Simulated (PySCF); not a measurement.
# GaB (triplet): what the fields show

```xyz
2

Ga    0.0000    0.0000   -0.3077
B     0.0000    0.0000    1.9263
```

The calculation used PBE0/def2-SVP, non-relativistic Hamiltonian with scalar-relativistic core potentials where named, at a bond length of 2.234 Å in PySCF 2.14.0.

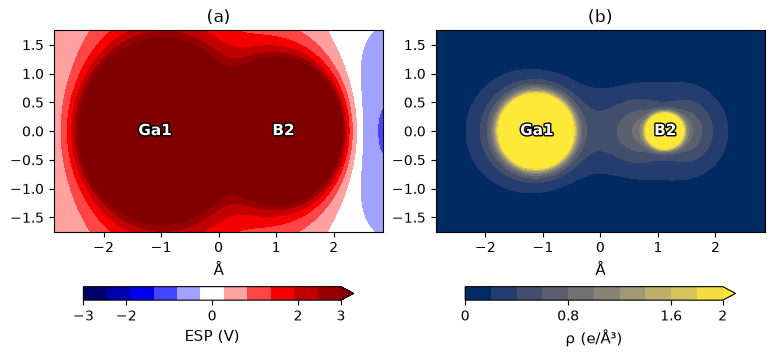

Figure 1. (a) molecular electrostatic potential; (b) electron density on a plane that holds the molecular axis.

Question: What do the fields say about this system?

Answer:
- The section cuts through Ga and B sites.
- Ga–B (2.23 Å): ρ at the midpoint is about 0.49 e/Å³.
- In this plane, outside the dense part of the molecule, the potential is most negative (−0.9 V) near Ga1.

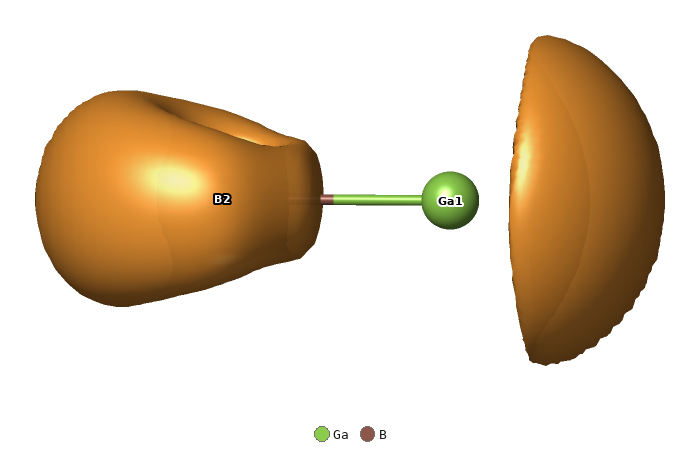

Figure 2. Isosurface of the electron localisation function at 0.85 (orange), seen from one side. Core shells and regions of very low density are left out.

Question: What do the ELF domains correspond to?

Answer: At this value the surface marks out one lobe on B, pointing away from the bonds (non-bonding electrons) and one lobe on Ga, pointing away from the bonds (non-bonding electrons).


Ga–B (2.23 Å): the ELF peaks at about 0.95 in the valence shell of B, 0.8 Å from its nucleus, and is about 0.65 at the midpoint.

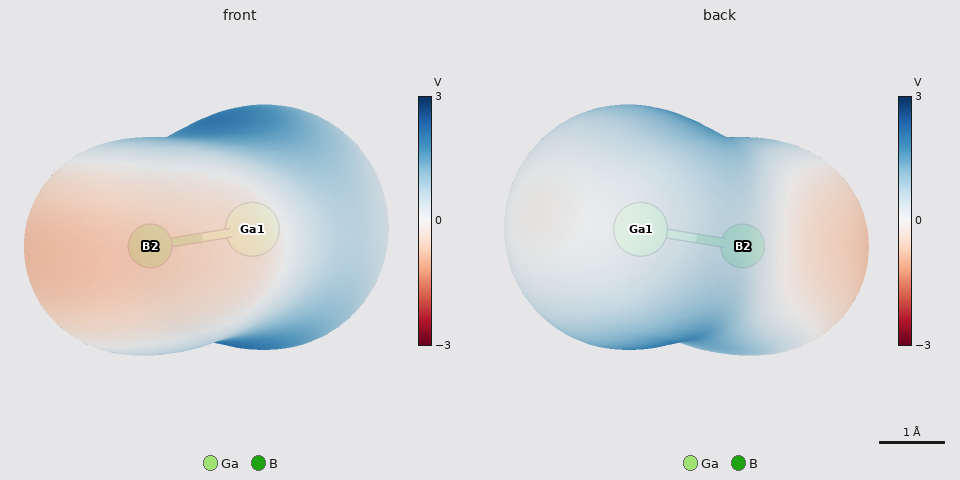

Figure 3. The molecular electrostatic potential painted on the density surface at 0.002 e/bohr³, seen from the front and from behind; the colour scale runs from red (negative) to blue (positive).

Question: Which sites attract a positive test charge, and which a negative one?

Answer: A positive charge is drawn to the negative regions and a negative charge to the positive ones. The most negative region (about −0.9 V) lies over B2, the most positive (about +2.1 V) over Ga1.
